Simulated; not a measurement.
**C2H4BNa: molecular dynamics**

Aim: follow the molecule's vibrations and see whether its bonds hold. The start is relaxed first. Runs: 150 steps of 0.25 fs at constant energy, with velocities drawn for 300 K; 40 steps of 3 fs under a Nosé-Hoover thermostat at 700 K. SMILES of the start: C=C[BH][Na].

Program: an electronic-structure code. Level of theory: RKS PBE-D4/def2-SVP. These are calculated values, not measurements.

### Step 1. The system as given

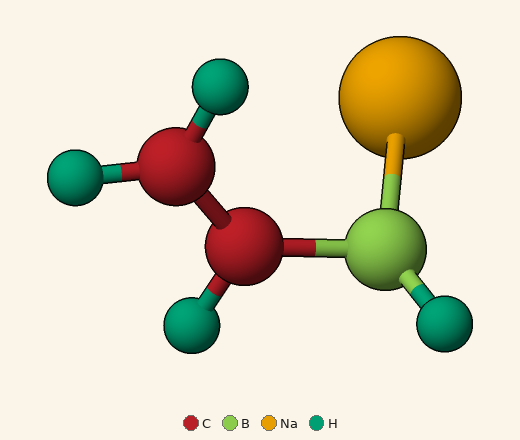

The starting structure, seen from a chosen angle (carbon red, boron green, sodium amber, hydrogen teal).

Coordinates:

```xyz
8

C    -0.8850    0.9070   -0.0812
C    -0.2557   -0.2555   -0.2888
B     0.8454   -0.9603    0.4923
Na    2.7342    0.1701   -0.1995
H    -0.6367    1.5315    0.7690
H    -1.6773    1.2754   -0.7153
H    -0.5883   -0.8293   -1.1611
H     0.4635   -1.8389    1.1846
```

### Step 2. Preparing the start

File input.yaml:

```yaml
crystal:
  periodic: [false, false, false]
  atoms:
    - { symbol: C, position_ang: [-0.88496, 0.90695, -0.08116] }
    - { symbol: C, position_ang: [-0.25574, -0.25553, -0.28884] }
    - { symbol: B, position_ang: [0.84536, -0.96031, 0.49232] }
    - { symbol: Na, position_ang: [2.73422, 0.17007, -0.19947] }
    - { symbol: H, position_ang: [-0.63669, 1.53155, 0.76896] }
    - { symbol: H, position_ang: [-1.67735, 1.27543, -0.71525] }
    - { symbol: H, position_ang: [-0.58832, -0.82931, -1.16114] }
    - { symbol: H, position_ang: [0.46349, -1.83886, 1.18457] }
basis:
  gaussian: { orbitals: def2-SVP }
hamiltonian:
  xc: pbe
  dispersion: d4
relax:
  f_tol: 0.02
  max_steps: 40
scf:
  lower_state_search: "off"
```

Started as:

```console
dft run input.yaml --threads 1 --pin off --max-ram 2048MiB --backend cpu --events-out ev --progress --plain --runs-dir out
```

The program printed, shortened:

```text
Warning: RAYON_NUM_THREADS=1 ignored (pool sized by the plan → 1); use --threads N
[...]
Functional definition: PBE
[...]
877 factors; their error is unknown
[...]
mean field -7217.98268223 eV, -265.2559710476 hartree, gradient 2.6e-6 eV, S^2 0.000000; 0 other end points of the search recorded, 0 dependent functions left out
[...]
reference -7217.98272835 eV, -265.2559727424 hartree; 16, 16 occupied and 61, 61 virtual orbitals, 877 factors
relax step   1: F+E_penalty+E_count = -7218.11910625 eV  Δ(F+E_penalty+E_count) = +0.000e0 eV  max|allowed force component| = 9.142e-1 eV/Å  Δτ_max = 0.0000 Å  (18 SCF iters, accepted)
[...]
relax step   5: F+E_penalty+E_count = -7218.31841066 eV  Δ(F+E_penalty+E_count) = -7.895e-3 eV  max|allowed force component| = 1.209e-1 eV/Å  Δτ_max = 0.0730 Å  (21 SCF iters, accepted)
[...]
relax step   9: F+E_penalty+E_count = -7218.32875186 eV  Δ(F+E_penalty+E_count) = -3.972e-3 eV  max|allowed force component| = 2.897e-1 eV/Å  Δτ_max = 0.1878 Å  (24 SCF iters, accepted)
[...]
relax step  13: F+E_penalty+E_count = -7218.34146620 eV  Δ(F+E_penalty+E_count) = -4.229e-3 eV  max|allowed force component| = 7.112e-2 eV/Å  Δτ_max = 0.0975 Å  (20 SCF iters, accepted)
[...]
relax step  17: F+E_penalty+E_count = -7218.34431216 eV  Δ(F+E_penalty+E_count) = -6.633e-5 eV  max|allowed force component| = 3.527e-2 eV/Å  Δτ_max = 0.0075 Å  (22 SCF iters, accepted)
[...]
relax step  18: F+E_penalty+E_count = -7218.34442889 eV  Δ(F+E_penalty+E_count) = -1.167e-4 eV  max|allowed force component| = 6.380e-3 eV/Å  Δτ_max = 0.0054 Å  (14 SCF iters, accepted)
Total energy: -7218.34447460 eV, -265.2692666720 hartree
Atom 0 at    -0.872948     0.945146    -0.171726 Å, force     0.002459     0.003637     0.000477 eV/Å
Atom 1 at    -0.438843    -0.332624    -0.359250 Å, force    -0.003625     0.003890    -0.006193 eV/Å
Atom 2 at     0.829399    -0.892646     0.306934 Å, force    -0.000709    -0.002533    -0.000124 eV/Å
Atom 3 at     3.011641     0.340121     0.425008 Å, force    -0.000422    -0.000237     0.000494 eV/Å
Atom 4 at    -0.234499     1.686893     0.343807 Å, force    -0.006217    -0.006380    -0.004779 eV/Å
Atom 5 at    -1.885043     1.281784    -0.458536 Å, force     0.002666    -0.000801     0.003416 eV/Å
Atom 6 at    -1.132976    -1.017387    -0.893778 Å, force     0.004384     0.004051     0.004759 eV/Å
Atom 7 at     0.723279    -2.011296     0.807532 Å, force     0.001464    -0.001625     0.001951 eV/Å
Dipole moment:     0.743087     0.442695    -0.009591 e Å
Checks for a lower state left out: stability, starts, cluster_reference, orbital_swaps, neighbouring_geometries, increment
```

Wall time 22 s (1 thread of Intel Xeon Platinum 8488C (Sapphire Rapids), shared host); peak memory 0.15 GiB.

Step by step:

| step | energy from step 1 (eV) | largest force component (eV/Å) |
| --- | --- | --- |
| 1 | 0.0000 | 0.9142 |
| 2 | -0.1585 | 0.2020 |
| 3 | -0.1788 | 0.2395 |
| 4 | -0.1914 | 0.2343 |
| 5 | -0.1993 | 0.1209 |
| 6 | -0.2031 | 0.0915 |
| 7 | -0.2045 | 0.0911 |
| 8 | -0.2057 | 0.0798 |
| 9 | -0.2096 | 0.2897 |
| 10 | -0.2158 | 0.1228 |
| 11x | -0.2156 | 0.1707 |
| 12 | -0.2181 | 0.0537 |
| 13 | -0.2224 | 0.0711 |
| 14 | -0.2229 | 0.1559 |
| 15x | -0.1647 | 1.0008 |
| 16 | -0.2251 | 0.0366 |
| 17 | -0.2252 | 0.0353 |
| 18 | -0.2253 | 0.0064 |

Step 1 is the start. 2 steps were tried and not accepted (marked x).

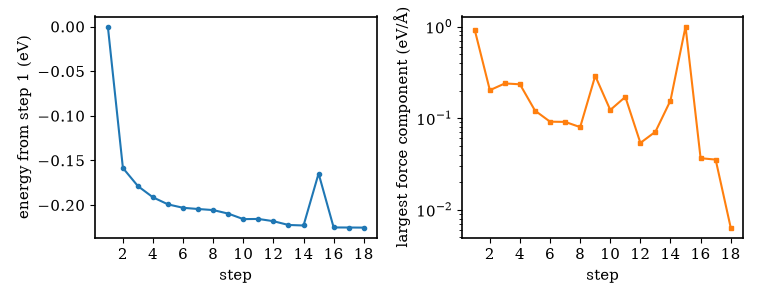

How energy and force went from step to step.

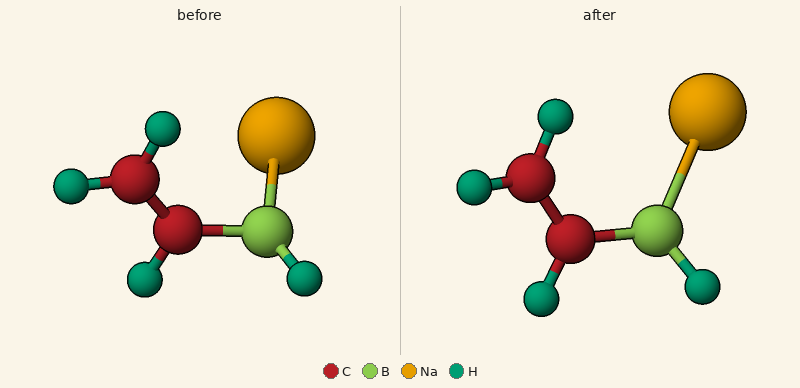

The structure before (left) and after (right), drawn at the same scale.

After: Bond lengths: C1–C2 1.362 Å, C2–B3 1.538 Å, B3–Na4 2.509 Å, C1–H5 1.106 Å, C1–H6 1.105 Å, C2–H7 1.112 Å, B3–H8 1.230 Å. Angles: C1–C2–B3 123.0°, C1–C2–H7 116.4°, B3–C2–H7 119.9°, C2–C1–H5 120.6°, C2–C1–H6 122.8°, H5–C1–H6 116.5°, C2–B3–Na4 124.0°, C2–B3–H8 115.9°, Na4–B3–H8 120.2°.

### Step 3. Run 1

150 steps of 0.25 fs at constant energy, with velocities drawn for 300 K, from the relaxed start.

File input.yaml:

```yaml
crystal:
  periodic: [false, false, false]
  atoms:
    - { symbol: C, position_ang: [-0.872948, 0.945146, -0.171726] }
    - { symbol: C, position_ang: [-0.438843, -0.332624, -0.35925] }
    - { symbol: B, position_ang: [0.829399, -0.892646, 0.306934] }
    - { symbol: Na, position_ang: [3.011641, 0.340121, 0.425008] }
    - { symbol: H, position_ang: [-0.234499, 1.686893, 0.343807] }
    - { symbol: H, position_ang: [-1.885043, 1.281784, -0.458536] }
    - { symbol: H, position_ang: [-1.132976, -1.017387, -0.893778] }
    - { symbol: H, position_ang: [0.723279, -2.011296, 0.807532] }
basis:
  gaussian: { orbitals: def2-SVP }
hamiltonian:
  xc: pbe
  dispersion: d4
md:
  timestep: 0.25
  n_steps: 150
  ensemble: nve
  temperature: 300.0
  initial_velocities: maxwell_boltzmann
  seed: 546146
scf:
  lower_state_search: "off"
```

Started as:

```console
dft run input.yaml --threads 1 --pin off --max-ram 2048MiB --backend cpu --events-out ev --progress --plain --runs-dir out
```

The program printed, shortened:

```text
Warning: RAYON_NUM_THREADS=1 ignored (pool sized by the plan → 1); use --threads N
[...]
[... 1 set-up line as earlier in the session ...]
[...]
877 factors; their error is unknown
[...]
mean field -7218.20915726 eV, -265.2642938513 hartree, gradient 6.2e-6 eV, S^2 0.000000; 0 other end points of the search recorded, 0 dependent functions left out
[...]
reference -7218.20920323 eV, -265.2642955409 hartree; 16, 16 occupied and 61, 61 virtual orbitals, 877 factors
md step     0: t =     0.00 fs  T =   300.0 K  F+E_penalty+E_count = -7218.34441868 eV  E_kin = 0.232668 eV  conserved = -7218.11175069 eV  (17 SCF iters)
[...]
md step    19: t =     4.75 fs  T =   148.9 K  F+E_penalty+E_count = -7218.22711524 eV  E_kin = 0.115489 eV  conserved = -7218.11162606 eV  (23 SCF iters, 3 dispersion substeps)
[...]
md step    38: t =     9.50 fs  T =   136.5 K  F+E_penalty+E_count = -7218.21752959 eV  E_kin = 0.105882 eV  conserved = -7218.11164790 eV  (15 SCF iters, 3 dispersion substeps)
[...]
md step    57: t =    14.25 fs  T =   151.5 K  F+E_penalty+E_count = -7218.22911560 eV  E_kin = 0.117503 eV  conserved = -7218.11161234 eV  (15 SCF iters, 3 dispersion substeps)
[...]
md step    74: t =    18.50 fs  T =   144.0 K  F+E_penalty+E_count = -7218.22325558 eV  E_kin = 0.111660 eV  conserved = -7218.11159577 eV  (22 SCF iters, 3 dispersion substeps)
md step    75: t =    18.75 fs  T =   143.5 K  F+E_penalty+E_count = -7218.22290672 eV  E_kin = 0.111317 eV  conserved = -7218.11158970 eV  (15 SCF iters, 3 dispersion substeps)
```

### Step 4. The log goes on: dynamics from the start

The log, continued, shortened:

```text
md step    76: t =    19.00 fs  T =   144.1 K  F+E_penalty+E_count = -7218.22334421 eV  E_kin = 0.111756 eV  conserved = -7218.11158817 eV  (14 SCF iters, 3 dispersion substeps)
[...]
md step    94: t =    23.50 fs  T =   146.3 K  F+E_penalty+E_count = -7218.22507707 eV  E_kin = 0.113444 eV  conserved = -7218.11163260 eV  (23 SCF iters, 3 dispersion substeps)
[...]
md step   112: t =    28.00 fs  T =    99.3 K  F+E_penalty+E_count = -7218.18863443 eV  E_kin = 0.076989 eV  conserved = -7218.11164517 eV  (23 SCF iters, 3 dispersion substeps)
[...]
md step   130: t =    32.50 fs  T =   144.0 K  F+E_penalty+E_count = -7218.22335344 eV  E_kin = 0.111666 eV  conserved = -7218.11168721 eV  (23 SCF iters, 3 dispersion substeps)
[...]
Total energy: -7218.22862421 eV, -265.2650092486 hartree
Atom 0 at    -0.788335     0.926083    -0.119086 Å, force     0.247093    -0.769407    -0.476507 eV/Å
Atom 1 at    -0.449527    -0.381724    -0.438344 Å, force    -0.671563     1.184462     0.405097 eV/Å
Atom 2 at     0.780170    -0.874212     0.298873 Å, force     0.243642    -0.358826     0.469462 eV/Å
Atom 3 at     2.992567     0.363436     0.422509 Å, force    -0.059423    -0.076285    -0.027490 eV/Å
Atom 4 at    -0.013019     1.530607     0.411943 Å, force    -0.383037     0.089263    -0.332009 eV/Å
Atom 5 at    -1.792862     1.373441    -0.314304 Å, force     0.323038    -0.191234     0.286432 eV/Å
Atom 6 at    -1.230119    -1.037717    -0.884279 Å, force     0.179040     0.154312    -0.134490 eV/Å
Atom 7 at     0.588800    -1.843574     1.044335 Å, force     0.121210    -0.032285    -0.190495 eV/Å
Dipole moment:     0.768784     0.438330     0.010133 e Å
Checks for a lower state left out: stability, starts, cluster_reference, orbital_swaps, neighbouring_geometries, increment
```

Wall time 2.5 min (1 thread of Intel Xeon Platinum 8488C (Sapphire Rapids), shared host); peak memory 0.12 GiB.

(Part 1 of 2 ends here.)
